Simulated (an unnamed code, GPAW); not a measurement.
# 1T-HfS2 under 1T-MnSeTe, AA in an electric field, part 3 of 3

Wanted: the out-of-plane polarisability of 1T-HfS2 under 1T-MnSeTe, AA.

GPAW 26.7.0 and the unnamed code; unnamed-code plane waves; layer without images along its normal, relaxation of atoms and in-plane cell, with D3(BJ) dispersion (the session's first sound run).

So far. Step 8 (Field on): The dipole is now 0.0742 e Å, against 0.0045 in the run without a field.

**9. Field on**

Level of this step: GPAW, PAW setups; slab in vacuum (GPAW).

Input file run.py:

```python
import json
import numpy as np
from ase import Atoms
from gpaw import GPAW, PW
from gpaw.external import ConstantElectricField

slab = Atoms(
    ['S', 'Hf', 'S', 'Te', 'Mn', 'Se'],
    positions=[
        [1.81128, 1.04574, 9.00000],
        [0.00000, -0.00000, 10.44889],
        [0.00000, 2.09149, 11.91372],
        [1.81128, 1.04574, 14.98475],
        [-0.00000, 0.00000, 16.70256],
        [0.00000, 2.09149, 18.05418]],
    cell=[[3.62256, 0.0, -0.0], [-1.81128, 3.13723, 0.0], [-0.0, 0.0, 27.0542]],
    pbc=[True, True, False],
    magmoms=[0.0, 0.0, 0.0, 0.0, 4.0, 0.0])

slab.calc = GPAW(mode=PW(400), xc='PBE', kpts={'size': (9, 9, 1), 'gamma': True},
                 occupations={'name': 'fermi-dirac', 'width': 0.05}, nbands='140%',
                 convergence={'density': 1e-05}, maxiter=200,
                 poissonsolver={'dipolelayer': 'xy'},
                 external=ConstantElectricField(0.2, [0, 0, 1]),
                 symmetry={'tolerance': 1e-3}, txt='slab.txt')
result = {}
energy = slab.get_potential_energy()
fermi = slab.calc.get_fermi_level()
v = slab.calc.get_electrostatic_potential().mean((0, 1)) - fermi
n = slab.calc.get_pseudo_density().mean((0, 1))
L = slab.cell[2, 2]
z = np.arange(len(v)) * L / len(v)
low, high = slab.positions[:, 2].min(), slab.positions[:, 2].max()
below, above = np.interp([low - 6.8, high + 6.8], z, v)
slopes = [np.interp(x, z, np.gradient(v, z)) for x in (low - 6.8, high + 6.8)]
eps = np.array([[slab.calc.get_eigenvalues(k, s) for k in range(len(slab.calc.get_ibz_k_points()))]
                for s in range(slab.calc.get_number_of_spins())]) - fermi
top, bottom = eps[eps < 0].max(), eps[eps > 0].min()
dipole = slab.get_dipole_moment()[2]
print(f'energy {energy:.4f} eV, Fermi level {fermi:.4f} eV, dipole {dipole:.5f} e A')
print(f'potential 6.8 A off the faces, from the Fermi level: lower {below:.4f} eV, upper {above:.4f} eV')
print(f'slope of the potential there: lower {slopes[0]:.5f}, upper {slopes[1]:.5f} eV/A')
print(f'nearest levels on the mesh: {top:.4f} and {bottom:.4f} eV')
print('magnetic moment', round(slab.get_magnetic_moment(), 3))
result.update(energy=energy, fermi=fermi, dipole=dipole, below=below, above=above, slopes=slopes, edges=[top, bottom],
              z=z.tolist(), v=v.tolist(), n=n.tolist(), positions=slab.positions.tolist(),
              forces=slab.get_forces(apply_constraint=False).tolist(), moments=slab.get_magnetic_moments().tolist())
json.dump(result, open('result.json', 'w'))
```

Launch:

```console
> OMP_NUM_THREADS=1 OPENBLAS_NUM_THREADS=1 python run.py
```

Log:

```text
energy -37.7379 eV, Fermi level 0.0327 eV, dipole 0.14352 e A
potential 6.8 A off the faces, from the Fermi level: lower 6.2705 eV, upper 3.9855 eV
slope of the potential there: lower 0.00005, upper -0.00005 eV/A
nearest levels on the mesh: -0.1076 and 0.0026 eV
magnetic moment 2.903
```

The electrostatic potential energy of an electron (without an applied field's), less the Fermi level, planar mean oscillates, so the rows of the table below give means over windows of 2 Å about each position, cut where the curve ends. Its maxima inside the range that stand out by 2 % of the span (Å: eV): 4.5: 6.27, 9.6: -6.17, 11.3: -6.38, 13.2: 3.80, 15.9: -4.03, 17.3: -6.36. Its minima: 9.0: -13.5, 10.5: -17.5, 11.9: -14.3, 15.0: -20.0, 16.7: -10.2, 18.1: -17.5.

Table of electrostatic potential energy of an electron (without an applied field's), less the Fermi level, planar mean by z; means over each step:

```
z (Å)  electrostatic potential energy of an electron (without an applied field's), less the Fermi level, planar mean (eV)
    0                                                                                                                6.06
    2                                                                                                                6.27
    4                                                                                                                6.27
    6                                                                                                                6.26
    8                                                                                                                1.34
   10                                                                                                               -11.7
   12                                                                                                               -6.07
   14                                                                                                               -3.43
   16                                                                                                               -9.34
   18                                                                                                               -8.76
   20                                                                                                                3.53
   22                                                                                                                3.98
   24                                                                                                                3.99
   26                                                                                                                4.04
```

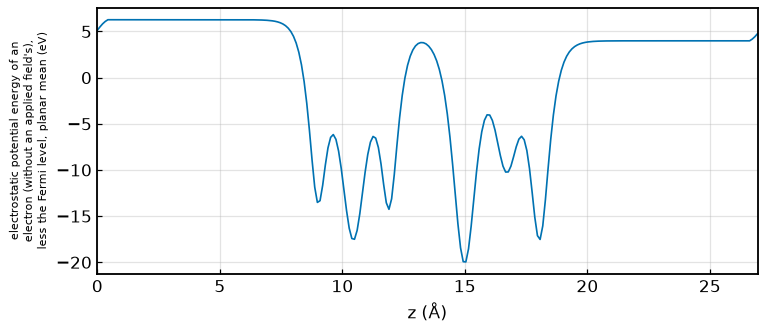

Electrostatic potential energy of an electron (without an applied field's), less the Fermi level, planar mean against z.

The dipole is now 0.144 e Å, against 0.0045 in the run without a field.

**10. In a field**

Changes to run.py since step 9:

```diff
@@ -23,3 +23,3 @@
                  poissonsolver={'dipolelayer': 'xy'},
-                 external=ConstantElectricField(0.2, [0, 0, 1]),
+                 external=ConstantElectricField(0.3, [0, 0, 1]),
                  symmetry={'tolerance': 1e-3}, txt='slab.txt')
```

Log:

```text
energy -37.7557 eV, Fermi level 0.0390 eV, dipole 0.21282 e A
potential 6.8 A off the faces, from the Fermi level: lower 6.8126 eV, upper 3.4241 eV
slope of the potential there: lower 0.00004, upper -0.00005 eV/A
nearest levels on the mesh: -0.1015 and 0.0035 eV
magnetic moment 2.902
```

The electrostatic potential energy of an electron (without an applied field's), less the Fermi level, planar mean oscillates, so the rows of the table below give means over windows of 2 Å about each position, cut where the curve ends. Its maxima inside the range that stand out by 2 % of the span (Å: eV): 4.4: 6.81, 9.6: -5.79, 11.3: -6.15, 13.2: 3.83, 15.9: -4.27, 17.3: -6.73. Its minima: 9.0: -13.1, 10.5: -17.2, 11.9: -14.1, 15.0: -20.1, 16.7: -10.5, 18.1: -18.0.

The electrostatic potential energy of an electron (without an applied field's), less the Fermi level, planar mean by z; means over each step:

```csv
z (Å),"electrostatic potential energy of an electron (without an applied field's), less the Fermi level, planar mean (eV)"
0,6.49
2,6.81
4,6.81
6,6.80
8,1.84
10,-11.4
12,-5.92
14,-3.47
16,-9.58
18,-9.21
20,2.98
22,3.42
24,3.42
26,3.51
```

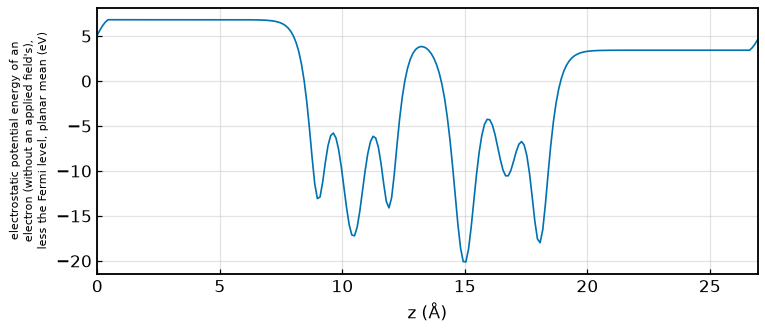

Electrostatic potential energy of an electron (without an applied field's), less the Fermi level, planar mean, plotted against z.

The dipole is now 0.213 e Å, against 0.0045 in the run without a field.

**11. The series**

The members are put on one axis.

This step: induced dipole against applied field (GPAW 26.7.0).

Dipole along the normal against field:

| field (V/Å) | dipole along the normal (e·Å) |
| --- | --- |
| -0.200 | -0.134 |
| -0.100 | -0.0645 |
| -0.050 | -0.0298 |
| 0.000 | 0.00447 |
| 0.050 | 0.0395 |
| 0.100 | 0.0742 |
| 0.200 | 0.144 |
| 0.300 | 0.213 |

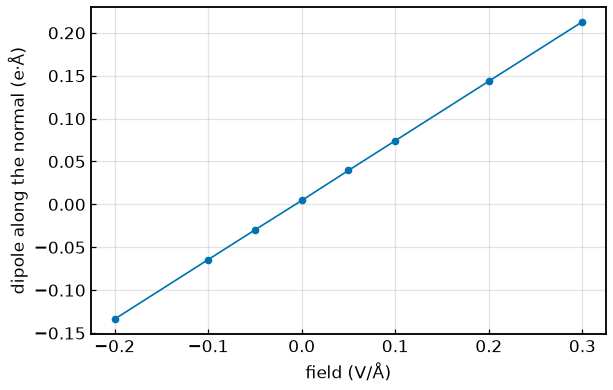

Dipole along the normal, plotted against field.

**12. Results**

```yaml
work_function_upper_and_lower_face: 5.113 and 5.190 eV
dipole_along_the_normal: 0.00447 e Å
induced_dipole_per_field: 0.693 e Å per V/Å
out_of_plane_polarisability_per_area_alpha_eps_0_a: 11.0 Å
```

What this shows: The field induces 0.693 e Å per V/Å, a polarisable thickness α/(ε0 A) of 11.0 Å beside 9.05 Å between the outermost nuclei. A perfect conductor would give the distance between its two image planes; a dielectric of thickness t gives t(1 - 1/ε). The two faces differ by 0.077 eV, the step that the slab's dipole makes (e p/(ε0 A) gives 0.071 eV), so the dipole layer is needed. The induced dipole is linear in the field over this range. The layers' spacing was relaxed with a D3(BJ) dispersion term, which the later single points do not need. At this geometry GPAW leaves forces of up to 0.58 eV/Å on free atoms, so it isn't GPAW's own minimum, and dipole and steps would shift on relaxing there. The two layers were forced onto one 1×1 cell, so each is strained from its own lattice constant, in some pairs by much; the numbers describe this forced stack. One magnetic start was tried; another order may lie lower. The layer's cell and atoms come from the relaxation; spin-orbit coupling and temperature are left out.

[Logs are printed without paths, hosts, clocks, repeated set-up lines and the standing remarks that a program may print on its own settings, such as how far it seeks lower states.]

[Hosts, paths, dates, database ids (printed as entryN), source tags and the programs' standing remarks are cut or masked in the printed files.]
